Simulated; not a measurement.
**Run report: Si₃H₂O₆ (charge +1), geometry relaxation (part 2 of 2)**

The same run, continued: Si₃H₂O₆, charge +1, multiplicity 2; UHF/6-31G*.

Geometry of the input (Å):
```
O  -1.8353  2.0570  0.7139
Si -0.9311  0.9200  0.0406
O  -1.7759  -0.2082  -0.8876
Si -0.8687  -1.5665  -0.4004
O  0.7130  -1.5505  -1.0357
Si 1.2779  -0.2713  -0.0908
O  2.7802  -0.4322  0.4394
O  0.6310  1.2284  -0.5304
O  -0.2061  -0.4897  0.9754
H  -1.5043  2.9194  1.0306
H  3.3475  0.3028  0.7420
```

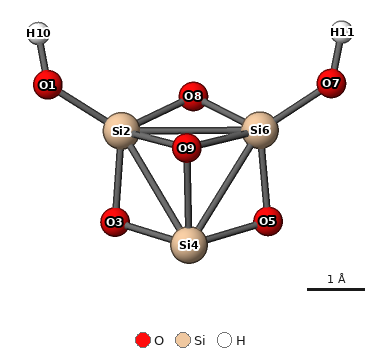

Fig. 1: The geometry at step 6 of the log (ball-and-stick view, seen on its broad side; atoms are numbered from 1 in the order of the input).

Output, continued:
```
Atom 8 at    -0.203102    -0.477114     0.911291 Å, force     0.000363     0.000608     0.000526 eV/Å
Atom 9 at    -1.483802     2.888989     1.020626 Å, force     0.000384    -0.000287    -0.000046 eV/Å
Atom 10 at     3.310070     0.303588     0.735435 Å, force    -0.000455     0.000163     0.000003 eV/Å
Dipole moment:     0.167455     0.262331     0.436639 e Å
```

Trajectory as extended XYZ (Å, eV, eV/Å), 11 frames, from step=1 to step=11:
```
11
Properties=species:S:1:pos:R:3:forces:R:3 step=1 energy=-35842.97779
O    -1.8353    2.0570    0.7139    1.4342   0.1237  -0.1195
Si   -0.9311    0.9200    0.0406   -0.3811   0.0150  -0.2590
O    -1.7759   -0.2082   -0.8876    2.0780  -0.2549   1.5288
Si   -0.8687   -1.5665   -0.4004    0.5602   1.0902  -0.4662
O     0.7130   -1.5505   -1.0357   -1.2046   1.5154   1.7241
Si    1.2779   -0.2713   -0.0908    0.1964  -0.2965  -0.2934
O     2.7802   -0.4322    0.4394   -0.6897   1.2691   0.0069
O     0.6310    1.2284   -0.5304   -0.9552  -1.8912   1.0888
O    -0.2061   -0.4897    0.9754    0.1476   0.5390  -2.4066
H    -1.5043    2.9194    1.0306   -0.4526  -1.1305  -0.4103
H     3.3475    0.3028    0.7420   -0.7331  -0.9793  -0.3936
11
Properties=species:S:1:pos:R:3:forces:R:3 step=2 energy=-35843.31973
O    -1.8076    2.0474    0.7176    0.7289  -0.2419  -0.2291
Si   -0.9273    0.9232    0.0313   -0.0427  -0.4907  -0.1136
O    -1.7474   -0.2136   -0.8659    0.9342  -0.1288   0.6179
Si   -0.8701   -1.5694   -0.3991    0.5967   1.1230  -0.1505
O     0.6950   -1.5308   -1.0112   -0.5598   0.6769   0.7067
Si    1.2777   -0.2660   -0.0998   -0.3961  -0.3001  -0.0925
O     2.7574   -0.4146    0.4461   -0.6200   0.4855  -0.1489
O     0.6213    1.2095   -0.5212   -0.4199  -0.8237   0.4089
O    -0.2014   -0.4756    0.9261    0.0432   0.1744  -0.8555
H    -1.4772    2.8898    1.0289   -0.1705  -0.2165  -0.0694
H     3.3079    0.3091    0.7442   -0.0939  -0.2579  -0.0740
11
Properties=species:S:1:pos:R:3:forces:R:3 step=3 energy=-35843.42670
O    -1.7736    2.0273    0.7131    0.1480   0.0315   0.0167
Si   -0.9168    0.9072    0.0328   -0.0784  -0.1267  -0.0053
O    -1.7158   -0.2114   -0.8578   -0.0656  -0.0208  -0.0793
Si   -0.8571   -1.5454   -0.3971    0.0138   0.0203   0.0477
O     0.6803   -1.5036   -1.0004    0.0112  -0.0622  -0.0838
Si    1.2588   -0.2661   -0.0966   -0.0633  -0.1348  -0.0062
O     2.7217   -0.3971    0.4456   -0.0529   0.1399   0.0287
O     0.6081    1.1845   -0.5161    0.0502   0.0994  -0.0564
O    -0.2008   -0.4733    0.9149   -0.0150  -0.0322   0.0394
H    -1.4465    2.8652    1.0196   -0.0861   0.1033   0.0560
H     3.2698    0.3217    0.7390    0.1382  -0.0177   0.0427
11
Properties=species:S:1:pos:R:3:forces:R:3 step=4 energy=-35843.42971
O    -1.7696    2.0290    0.7163    0.1839   0.0070  -0.0032
Si   -0.9175    0.9057    0.0316   -0.1170  -0.0400  -0.0012
O    -1.7189   -0.2130   -0.8593   -0.0158  -0.0061  -0.0338
Si   -0.8578   -1.5466   -0.3981    0.0072   0.0110   0.0206
O     0.6805   -1.5070   -1.0020    0.0004  -0.0149  -0.0348
Si    1.2578   -0.2675   -0.0978    0.0304  -0.1195  -0.0100
O     2.7212   -0.3930    0.4491   -0.0947   0.1573   0.0134
O     0.6069    1.1829   -0.5214    0.0220   0.0427  -0.0166
O    -0.2020   -0.4753    0.9132   -0.0043  -0.0110   0.0273
H    -1.4459    2.8695    1.0229   -0.0897   0.0319   0.0241
H     3.2734    0.3244    0.7422    0.0777  -0.0584   0.0141
11
Properties=species:S:1:pos:R:3:forces:R:3 step=5 energy=-35843.42234 accepted=F
O    -1.7368    2.0103    0.7643   -0.1782  -0.2140  -0.1586
Si   -0.9178    0.9116    0.0175    0.0710  -0.4295   0.1453
O    -1.7150   -0.2151   -0.8679   -0.1266   0.1413  -0.0285
Si   -0.8562   -1.5446   -0.3901    0.0095   0.0135   0.0364
O     0.6759   -1.5045   -1.0102    0.1841  -0.0263  -0.0470
Si    1.2615   -0.2638   -0.1121   -0.3832  -0.1845   0.1723
O     2.6922   -0.3783    0.5008   -0.0956  -0.2583  -0.1634
O     0.6028    1.1779   -0.5444    0.0842   0.1658  -0.0877
O    -0.2035   -0.4775    0.9078    0.0473   0.1016  -0.1261
H    -1.4730    2.8831    1.0076    0.0867   0.4032   0.1352
H     3.2981    0.3099    0.7237    0.3010   0.2874   0.1224
11
Properties=species:S:1:pos:R:3:forces:R:3 step=6 energy=-35843.43510
O    -1.7487    2.0255    0.7350   -0.0067  -0.0146  -0.0220
Si   -0.9206    0.9021    0.0286    0.0887   0.0989   0.0347
O    -1.7231   -0.2145   -0.8634   -0.0082  -0.0316   0.0059
Si   -0.8587   -1.5479   -0.4027    0.0141   0.0227   0.0313
O     0.6812   -1.5112   -1.0064   -0.0213  -0.0245   0.0066
Si    1.2562   -0.2718   -0.1009    0.0373   0.1266   0.0378
O     2.7087   -0.3784    0.4699   -0.0105  -0.0126  -0.0218
O     0.6027    1.1763   -0.5331   -0.0042  -0.0037  -0.0364
O    -0.2020   -0.4749    0.9097   -0.0720  -0.1309  -0.0231
H    -1.4677    2.8876    1.0219   -0.0076  -0.0157  -0.0065
H     3.3002    0.3162    0.7383   -0.0096  -0.0147  -0.0064
11
Properties=species:S:1:pos:R:3:forces:R:3 step=7 energy=-35843.43570
O    -1.7488    2.0244    0.7354   -0.0082   0.0074  -0.0013
Si   -0.9173    0.9039    0.0304   -0.0247  -0.0183  -0.0190
O    -1.7213   -0.2133   -0.8617   -0.0170   0.0068  -0.0144
Si   -0.8588   -1.5479   -0.4025    0.0110   0.0196   0.0072
O     0.6814   -1.5091   -1.0046    0.0137  -0.0097  -0.0162
Si    1.2560   -0.2683   -0.0989   -0.0036  -0.0298  -0.0203
O     2.7079   -0.3791    0.4703    0.0105  -0.0027  -0.0024
O     0.6037    1.1784   -0.5351   -0.0121  -0.0284   0.0538
O    -0.2055   -0.4814    0.9096    0.0312   0.0568   0.0087
H    -1.4733    2.8890    1.0191   -0.0047   0.0015   0.0021
H     3.3042    0.3124    0.7349    0.0040  -0.0032   0.0016
11
Properties=species:S:1:pos:R:3:forces:R:3 step=8 energy=-35843.43605
O    -1.7544    2.0271    0.7268   -0.0094  -0.0258  -0.0077
Si   -0.9182    0.9059    0.0281   -0.0003  -0.0023   0.0106
O    -1.7218   -0.2140   -0.8608    0.0036   0.0200  -0.0030
Si   -0.8572   -1.5455   -0.3974   -0.0106  -0.0209   0.0118
O     0.6811   -1.5099   -1.0037    0.0145   0.0141  -0.0036
Si    1.2580   -0.2677   -0.1014   -0.0008  -0.0020   0.0106
O     2.7124   -0.3819    0.4611   -0.0171  -0.0216  -0.0072
O     0.6045    1.1796   -0.5325    0.0006   0.0027  -0.0133
O    -0.2023   -0.4756    0.9108   -0.0014  -0.0021  -0.0045
H    -1.4811    2.8868    1.0254    0.0072   0.0207   0.0034
H     3.3072    0.3043    0.7406    0.0136   0.0172   0.0030
11
Properties=species:S:1:pos:R:3:forces:R:3 step=9 energy=-35843.43609
O    -1.7545    2.0257    0.7295    0.0002   0.0019   0.0011
Si   -0.9181    0.9054    0.0297    0.0026   0.0031  -0.0098
O    -1.7203   -0.2130   -0.8619   -0.0063  -0.0049   0.0097
Si   -0.8575   -1.5460   -0.3978    0.0041   0.0090  -0.0131
O     0.6811   -1.5081   -1.0048    0.0003  -0.0084   0.0093
Si    1.2576   -0.2680   -0.0997    0.0002   0.0043  -0.0096
O     2.7115   -0.3829    0.4638    0.0016   0.0011   0.0011
O     0.6045    1.1795   -0.5315    0.0008   0.0006   0.0084
O    -0.2029   -0.4768    0.9112   -0.0014  -0.0032   0.0048
H    -1.4813    2.8881    1.0217   -0.0020  -0.0013  -0.0009
H     3.3081    0.3051    0.7368   -0.0001  -0.0023  -0.0010
11
Properties=species:S:1:pos:R:3:forces:R:3 step=10 energy=-35843.43611
O    -1.7551    2.0255    0.7305    0.0007   0.0001  -0.0008
Si   -0.9183    0.9054    0.0309    0.0020  -0.0019   0.0051
O    -1.7208   -0.2123   -0.8614   -0.0011   0.0018  -0.0050
Si   -0.8573   -1.5456   -0.4000   -0.0015  -0.0036   0.0070
O     0.6819   -1.5081   -1.0043    0.0016   0.0003  -0.0051
Si    1.2578   -0.2682   -0.0985   -0.0022   0.0003   0.0053
O     2.7118   -0.3835    0.4647   -0.0004   0.0007  -0.0008
O     0.6049    1.1799   -0.5281    0.0019   0.0043  -0.0073
O    -0.2037   -0.4782    0.9113    0.0001   0.0002  -0.0011
H    -1.4836    2.8898    1.0185   -0.0005  -0.0011   0.0013
H     3.3105    0.3043    0.7333   -0.0005  -0.0011   0.0013
11
Properties=species:S:1:pos:R:3:forces:R:3 step=11 energy=-35843.43612
O    -1.7551    2.0257    0.7294   -0.0003   0.0002   0.0004
Si   -0.9181    0.9056    0.0301    0.0008  -0.0001  -0.0002
O    -1.7207   -0.2126   -0.8613   -0.0003  -0.0009   0.0000
Si   -0.8573   -1.5456   -0.3987    0.0001   0.0004  -0.0010
O     0.6817   -1.5083   -1.0042   -0.0006  -0.0007   0.0001
Si    1.2579   -0.2679   -0.0993   -0.0006   0.0006  -0.0002
O     2.7118   -0.3834    0.4637    0.0003  -0.0002   0.0004
O     0.6048    1.1799   -0.5301    0.0001   0.0002   0.0000
O    -0.2031   -0.4771    0.9113    0.0004   0.0006   0.0005
H    -1.4838    2.8890    1.0206    0.0004  -0.0003   0.0000
H     3.3101    0.3036    0.7354   -0.0005   0.0002   0.0000
```

Summary:

```json
{"quantity": "outcome", "value": "converged"}
{"quantity": "total energy", "value": "−35843.4361 eV"}
{"quantity": "⟨S²⟩", "value": "0.752"}
{"quantity": "SCF solution under orbital rotations", "value": "stable"}
{"quantity": "largest force (length of the vector) at the end", "value": "0.001 eV/Å"}
{"quantity": "wall time", "value": "29 s (CPU time 1.8 min)"}
{"quantity": "peak memory", "value": "0.65 GiB"}
```

Hardware: 4 threads of Arm Neoverse V2. The host was shared with other jobs. The program was a development build.
